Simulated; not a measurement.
# H2O on Al(111), ontop start, 2x2 cell: photoemission fingerprints, part 4 of 5

Aim: how the adsorbate changes the work function, the valence spectrum and the core levels in H2O on Al(111), ontop start, 2x2 cell.

DFT, LDA, plane-wave PAW, default files, scalar-relativistic (the session's first sound run).

So far, work function, upper face (eV): step 2 (the clean face) 4.17; step 3 (relaxation) 3.23.

### 4. Layer-resolved bands, DOS and potential (continued)

The intensity has structure finer than the step of the table below, so its rows give means over 2 eV, whole bins alone (the curve runs from -25.2 to 1.38 eV). Peaks (eV: height): O K -11.2: 89.5, -8.3: 99.2, -6.7: 99.8; O K, E along x -11.2: 260; O K, E along y -8.3: 182; O K, E along z -8.4: 110, -6.6: 183; Al K-beta -2.4: 100.0.

Shapes are the site's partial DOS without matrix elements, which overweights lines from ligand s bands. The intensity by emission energy less the core level's binding energy, zero at the Fermi level; means over each step; 7 of 9 lines; values in % of the unpolarised maximum:

```
emission energy less the core level's binding energy (eV)    O K  O K, E along x  O K, E along y  O K, E along z  Al K-beta  Al K-beta, E along x  Al K-beta, E along y
                                                      -24   1.67           0.315            4.52           0.162      0.543                 0.267                 0.279
                                                      -22   1.20           0.444            2.94           0.210      0.487                 0.308                 0.316
                                                      -20  0.547           0.671           0.688           0.282      0.386                 0.368                 0.368
                                                      -18  0.704            1.14           0.577           0.400      0.496                 0.504                 0.503
                                                      -16   1.24            2.35           0.757           0.617      0.730                 0.754                 0.750
                                                      -14   3.40            7.83            1.28            1.09       1.26                  1.32                  1.30
                                                      -12   42.7             122            3.07            2.64       3.73                  4.06                  3.73
                                                      -10   40.5            74.7            25.5            21.5       19.4                  20.1                  20.1
                                                       -8   83.7            6.36             147            97.7       43.1                  44.0                  45.0
                                                       -6   62.7            2.91            64.4             121       59.0                  63.4                  63.7
                                                       -4   13.0            2.27            10.2            26.7       78.8                  86.5                  85.8
                                                       -2   6.14            2.46            5.77            10.2       96.0                  93.4                  93.1
                                                        0   2.64            1.53            2.76            3.48       51.7                  46.0                  45.9
```

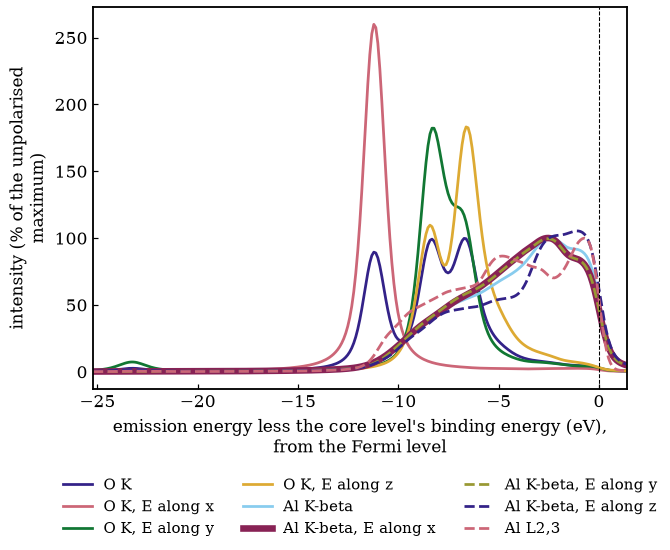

Intensity against emission energy less the core level's binding energy.

Window up to 3.4 eV. Shell moments, by row:

```
element  shell  occupied states an atom  centre of occupied part (eV)  rms width of occupied part (eV)  centre up to the window's top (eV)  rms width up to the window's top (eV)
      H     1s                   0.5884                        -14.83                            6.916                              -8.307                                  9.898
      O     2s                    1.641                        -20.86                            5.996                              -18.93                                  8.557
      O     2p                    4.967                        -8.403                            2.795                              -8.015                                  3.379
     Al     3s                   0.9741                        -4.734                             3.07                              -2.725                                  3.961
     Al     3p                    1.991                        -4.101                            2.868                              -2.009                                  3.674
```

Recipe: projected DOS times atomic cross section and asymmetry factor (linear light, 0° from the polarisation), occupied states only, Fermi edge at 300 K, a Lorentzian width of 0.1 eV growing by 0.05 eV per eV of binding energy, and a resolution of 0.35 eV. Each atom is damped by exp[−depth/(λ cos θ)], θ = 0° from the normal, λ from the universal curve. Curves are cut 10 eV under the photon energy, above any shell that the free atom's threshold puts out of reach, or at the lower edge of the window: 11.2 eV at 21.2 eV, 25.2 eV at 40.8 eV, 25.2 eV at 100 eV, 25.2 eV at 1486.7 eV and 25.2 eV at 5414.7 eV. Matrix elements of the solid and inelastic losses aren't modelled, nor non-dipole terms, which matter above 3 keV.

How the area divides among the shells (%):

```
shell  21.2 eV  40.8 eV  100 eV  1486.7 eV  5414.7 eV
 H 1s      8.4      3.9     1.0        0.1        0.0
 O 2s      0.0      7.5    17.8       23.3       17.7
 O 2p     72.7     71.3    49.9        2.4        0.4
Al 3s     15.3      9.0    13.5       64.4       79.3
Al 3p      3.6      8.3    17.9        9.7        2.6
```

Cross sections used, in Mb an electron:

```
shell  21.2 eV  40.8 eV  100 eV  1486.7 eV  5414.7 eV
 H 1s      1.9     0.29   0.019     3.0e-6     3.7e-8
 O 2s        -     0.40    0.26     9.4e-4     2.4e-5
 O 2p      2.7      1.6    0.29     6.3e-5     4.6e-7
Al 3s     0.15     0.15   0.053     3.5e-4     1.3e-5
Al 3p    0.070     0.10   0.040     4.0e-5     4.4e-7
```

Regions along c: top from 13.9 to 20.6 Å, middle from 10.4 to 13.9 Å, bottom from 3.5 to 10.4 Å.

States with weight above 0.08 nearest the zero at K of the zone, within the window kept, -8.0 to 3.2 eV (levels that the program groups as degenerate share a row):

```
E (eV)  weight, total  weight, top  weight, middle  weight, bottom
 -2.13           0.99         0.29            0.37            0.33
 -2.09           1.00         0.10            0.21            0.69
 -1.99           0.99         0.08            0.40            0.51
 -0.69           0.99         0.42            0.38            0.19
 -0.66           1.00         0.10            0.26            0.64
  0.34           0.94         0.20            0.32            0.43
  1.37           0.17         0.07            0.03            0.08
  2.04           0.76         0.24            0.18            0.34
  2.12           0.87         0.21            0.25            0.41
  2.13           0.88         0.19            0.23            0.47
```

States with weight above 0.08 nearest the zero at Γ of the zone, within the window kept, -8.0 to 3.2 eV (levels that the program groups as degenerate share a row):

```
E (eV)  weight, total  weight, top  weight, middle  weight, bottom
 -7.96           0.63         0.19            0.20            0.24
 -6.68           0.40         0.21            0.08            0.11
 -5.58           0.83         0.22            0.20            0.41
 -3.27           0.92         0.23            0.30            0.39
 -0.56           0.89         0.28            0.21            0.39
  1.45           0.90         0.47            0.12            0.30
  2.57           0.24         0.14            0.02            0.06
  3.05           0.73         0.29            0.08            0.24
```

States with weight above 0.08 nearest the zero at M of the zone, within the window kept, -8.0 to 3.2 eV (levels that the program groups as degenerate share a row):

```
E (eV)  weight, total  weight, top  weight, middle  weight, bottom
 -2.02           0.51         0.13            0.16            0.21
 -1.82           0.31         0.06            0.11            0.14
 -0.14           0.48         0.16            0.10            0.22
 -0.12           0.16         0.05            0.03            0.07
  0.12           0.50         0.11            0.14            0.24
  0.16           0.13         0.03            0.03            0.06
  0.17           0.36         0.08            0.10            0.19
  0.35           0.33         0.08            0.09            0.16
  1.93           0.48         0.12            0.15            0.21
  1.99           0.17         0.04            0.05            0.07
```

The largest force component on a free atom is 0.036 eV/Å, a little over the usual target of 0.03 eV/Å. At the Fermi level the DOS is 7.20 states/eV a cell, and on the broadened curves Al 3p holds 66 % of the total there.

### 5. Core holes

XPS shifts tell sites apart. Each chosen atom gets a core hole in a self-consistent pass of its own.

File input.yaml:

```yaml
crystal:
  lattice:
    - [5.713422792, 0.0, 0.0]
    - [2.856711396, 4.9479692804, 0.0]
    - [0.0, 0.0, 24.4974852626]
  atoms:
    - { symbol: H, position: [0.0649277506, 0.1504272622, 0.6787825526] }
    - { symbol: H, position: [0.7862043865, 0.1536387405, 0.6788546599] }
    - { symbol: O_h, position: [-0.0163976444, 0.0338499651, 0.6738431978] }
    - { symbol: Al_h, position: [0.0049176373, -0.0101328844, 0.5910203215] }
    - { symbol: Al, position: [0.4966800074, 0.0066354802, 0.5859357493] }
    - { symbol: Al_h, position: [0.0002863045, 0.50081873, 0.5851471241] }
    - { symbol: Al, position: [0.4988320562, 0.5009053014, 0.5851926409] }
    - { symbol: Al, position: [0.835732452, 0.3284958012, 0.4938514042] }
    - { symbol: Al, position: [0.3328946327, 0.3342877734, 0.4929413621] }
    - { symbol: Al, position: [0.833241413, 0.8343936268, 0.4930253893] }
    - { symbol: Al, position: [0.3323341411, 0.8344094702, 0.4930536117] }
    - { symbol: Al_h, position: [0.166666667, 0.166666667, 0.401367527] }
    - { symbol: Al, position: [0.666666667, 0.166666667, 0.401367527] }
    - { symbol: Al, position: [0.166666667, 0.666666667, 0.401367527] }
    - { symbol: Al, position: [0.666666667, 0.666666667, 0.401367527] }
    - { symbol: Al, position: [0.0, 0.0, 0.306153873] }
    - { symbol: Al, position: [0.5, 0.0, 0.306153873] }
    - { symbol: Al, position: [0.0, 0.5, 0.306153873] }
    - { symbol: Al, position: [0.5, 0.5, 0.306153873] }
kpoints:
  mp_grid: { grid: [12, 12, 1] }
scf:
  occupations: { method: fermi_dirac, width: 0.05 }
  n_extra_bands: 15
hamiltonian:
  xc: lda
  pseudopotentials: { kind: paw }
output:
  forces: true
  write_potential: true
  volumetric_format: []
  core_levels:
    shells: { O_h: "1s", Al_h: "2p" }
    counted_from: fermi_level
    add_spin: false
efield:
  axis: 3
  dipole_correction: true
```

On the command line:

```sh
dft run input.yaml --threads 4 --pin off --max-ram 8192MiB --backend cpu --events-out ev --progress --plain --runs-dir out
```

Numbers of over 12 decimals in the logs are rounded to 6 here.

Log:

```text
[...]
Crystal: 19 atoms, lattice volume = 692.540 Å³
Basis set: ecut = 420 eV, 13593 PW (Γ)
Bands: 43, of which v1, the nominal top of the filled ones, is band 28 counted from 1 (27 counted from 0)
Symmetry: 1 space group operations
[...]
k-points: 74 of 144 (time reversal used)
[...]
SCF iter   1: F=—  HF=-8789.242882 eV  |F-HF|=—  |Δ(HF+E_count)|=         —  Δρ=3.03e-3  dr2=1.52e-1  ethr=1.77e-3  p=0.131 e·Å  D=3.43e-2 V/Å  ΔV_dip=-0.84 eV  dr2_dipole=1.27e-3  V_vac-E_F(+/−)=3.29/4.13 eV  ⟨swp⟩=11.2  Hψ=21144  notcnv=0  defer=94
[...]
SCF iter   7: F=-8789.216271 eV  HF=-8789.216271 eV  |F-HF|=3.85e-8  |Δ(HF+E_count)|=   1.09e-8  Δρ=2.67e-6  dr2=7.38e-8  ethr=1.79e-10  p=0.153 e·Å  D=4.00e-2 V/Å  ΔV_dip=-0.98 eV  dr2_dipole=1.03e-8  V_vac-E_F(+/−)=3.22/4.20 eV  ⟨swp⟩=29.4  Hψ=31916  notcnv=0
SCF 1 converged in 7 iterations: F = -8789.216271 eV  dr2 = 7.38e-8
[...]
── core hole 1/4: 1s of O_h 2 ──
── 1s of O_h 2: 528.785 eV over the cell without the hole, in 11 iterations ──
── core hole 2/4: 2p of Al_h 3 ──
── 2p of Al_h 3: 73.265 eV over the cell without the hole, in 9 iterations ──
── core hole 3/4: 2p of Al_h 5 ──
── 2p of Al_h 5: 72.727 eV over the cell without the hole, in 9 iterations ──
── core hole 4/4: 2p of Al_h 11 ──
── 2p of Al_h 11: 72.790 eV over the cell without the hole, in 9 iterations ──
SCF converged after 7 iterations
Free energy (F): -8789.216271 eV
[...]
Internal energy: -8789.159557 eV  (E = F + TS)
E sigma→0 (E₀):  -8789.187914 eV
Entropy (-TS):   -0.056714 eV (-2.985 meV/atom)
Fermi energy:    0.935490 eV
Dipole field:    D = 0.039897 V/Å  (p = 0.152694 e·Å, saw-weighted, corrected)
Work function:   Φ+ = 3.2193 eV   Φ− = 4.1966 eV
[...]
--- Forces (eV/Å), atoms counted from 1 ---
  atom   1  H       -0.00350162    -0.00692838    -0.00192861
  atom   2  H        0.00348520    -0.00694414    -0.00161266
  atom   3  O_h     -0.00117065     0.02877207     0.00557652
  atom   4  Al_h    -0.00002550    -0.00633228     0.02679521
  atom   5  Al       0.00078795    -0.01349025     0.03297695
  atom   6  Al_h    -0.00777822     0.00465273     0.03630629
  atom   7  Al       0.00828183     0.00372948     0.03587088
  atom   8  Al       0.00007837     0.00013396     0.01564004
  atom   9  Al      -0.00011388    -0.00031039     0.02385267
  atom  10  Al       0.00232299     0.00006290     0.01411239
  atom  11  Al      -0.00245261     0.00023769     0.01345833
  atom  12  Al_h    -0.04020018    -0.00861209    -0.13996316
  atom  13  Al       0.04016881    -0.00853784    -0.14093265
  atom  14  Al       0.00023961     0.03443333    -0.18369564
  atom  15  Al      -0.00013496    -0.01735305    -0.08675546
  atom  16  Al      -0.00038194    -0.02055059     0.07029426
  atom  17  Al       0.00048268    -0.01140902     0.10318075
  atom  18  Al       0.01230119     0.01449536     0.08847599
  atom  19  Al      -0.01238559     0.01401934     0.08884932
  max |Σ_I F_I| component: 5.01e-4 eV/Å
--- Band table (eV; the first three rows and the last of 74) ---
  k-point 0: bands = [... 24 lower, -1.0970, -1.0876, -0.8843, 0.3717, 0.7918, 0.8157, 1.0547, 1.0984, ... 11 higher]
  k-point 1: bands = [... 24 lower, -0.7957, -0.7189, -0.3407, 0.1737, 0.3985, 0.5034, 0.7838, 1.4193, ... 11 higher]
  k-point 2: bands = [... 24 lower, -0.4926, -0.2938, -0.1977, 0.2239, 0.3336, 0.6056, 0.8035, 1.5641, ... 11 higher]
  k-point 73: bands = [... 24 lower, 0.2829, 0.3303, 1.1836, 1.2395, 1.4096, 1.4221, 1.7293, 1.7611, ... 11 higher]
--- Core levels from the Fermi level (as output.core_levels.counted_from types it; a hole's nearest image at 5.7 Å) ---
  the holes have no spin, as output.core_levels.add_spin types it
  atom         alike  shell      binding/eV   shift/eV difference/eV images/eV   SCF
  O_h 2            1     1s         528.785     +0.000       528.785         –    11
  Al_h 3           1     2p          73.265     +0.000        73.265         –     9
  Al_h 5           1     2p          72.727     -0.538        72.727         –     9
  Al_h 11          1     2p          72.790     -0.475        72.790         –     9
  the dataset of O_h with a 1s hole: scattering error 0.001 eV (0.001 eV in the local channel); free atom: scalar-relativistic, large and small components
  the dataset of Al_h with a 2p hole: scattering error 0.001 eV (0.004 eV in the local channel); free atom: scalar-relativistic, large and small components
  the two lines of Al_h's 2p: 2p1/2 +0.276 eV and 2p3/2 -0.138 eV off its levels, 1 : 2 in strength
```

Wall time 5.7 min (4 threads of Intel Xeon at 2.80GHz (Skylake/Cascade Lake), shared host); peak memory 2.1 GiB; 22 min of CPU time.

Levels are total-energy differences with one electron taken from the core. The electron goes to the Fermi level, so the difference is a binding energy from E_F. The hole's nearest image is 5.7 Å away, and the holes carry no spin, so absolute levels are rough.

```
atom     region  shell  level (eV)  shift (eV)  potential at nucleus, shift (V)   j lines (eV)  doubts
  O3  adsorbate     1s      528.79           -                            +0.00              -       -
 Al4    layer 1     2p       73.26       +0.48                            +0.66  73.54 / 73.13       -
 Al6    layer 1     2p       72.73       -0.06                            -0.03  73.00 / 72.59       -
Al12    layer 3     2p       72.79       +0.00                            +0.00  73.07 / 72.65       -
```

Levels of p, d and f shells are means over their two j lines, weighted by degeneracy; the splitting comes from the atom's own solve. Shifts count from the last listed atom of each element. A higher potential at the nucleus binds core electrons more tightly, so that column is a rough initial-state shift.

The Al 2p lines of the listed atoms alone (other atoms of the cell aren't counted), as Gaussians 0.5 eV wide, no depth weighting. Table of intensity by Al 2p level; read off at these points:

```
Al 2p level (eV)  intensity (%)
          71.500         1.1e-4
          71.750         0.0235
          72.000           1.35
          72.250           19.8
          72.500           77.0
          72.709          100.0
          72.750           99.7
          73.000           98.8
          73.250           73.2
          73.500           35.1
          73.750           14.3
          74.000           2.14
          74.250         0.0838
          74.500         8.3e-4
```

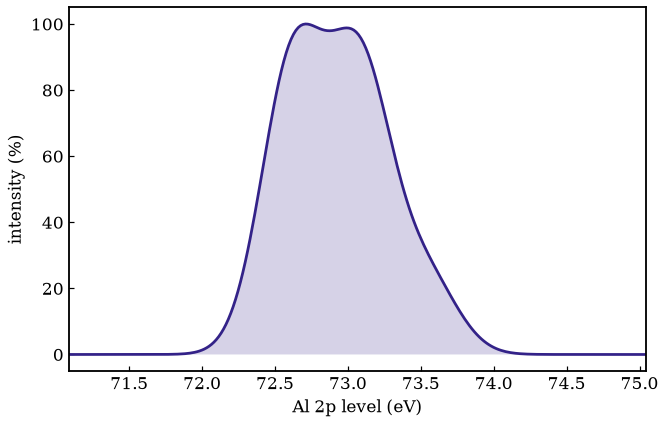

Intensity, plotted against Al 2p level.

[end of part 4 of 5]

[Logs are printed without paths, hosts, clocks, repeated set-up lines and the standing remarks that a program may print on its own settings, such as how far it seeks lower states.]

[Hosts, paths, dates, database ids (printed as entryN), source tags and the programs' standing remarks are cut or masked in the printed files.]

[Maps of the electrostatic potential energy from the program leave out the sawtooth potential of an applied field or a dipole correction, so their vacuum need not be flat; work functions include it.]
